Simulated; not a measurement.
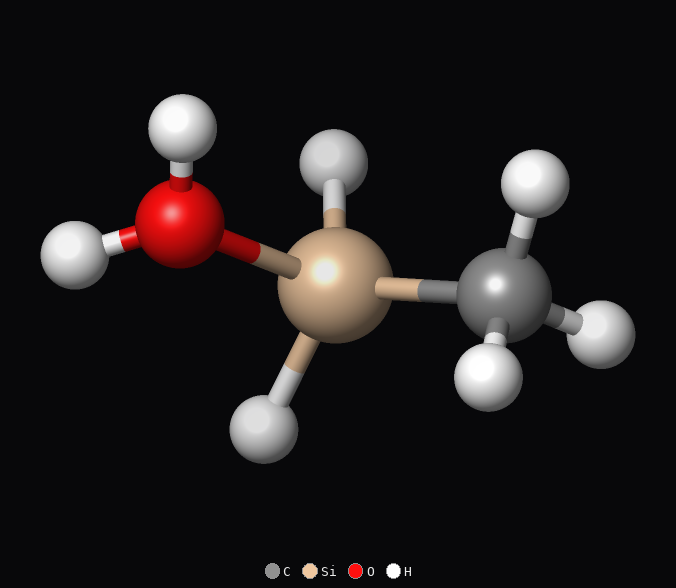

The species has charge +1 and is a spin singlet. The computed structure is the end point of a PBE0-D4/def2-TZVP optimisation. No frequency run is at hand to confirm it as a minimum. Level of theory: RKS PBE0-D4/def2-TZVPP.

Give the HOMO energy (Kohn–Sham orbital) at this level.

Answer. −14.65 eV.

Give the HOMO–LUMO gap at this level.

Answer. 8.72 eV.

What is the dispersion correction?

Answer. −9.5 kJ/mol.

The PBE0-D4/def2-TZVPP run behind this (10 atoms in its input) took 2.5 s of wall time on 2 threads of Arm Neoverse V2. The host was shared with other jobs. The program was a development build.
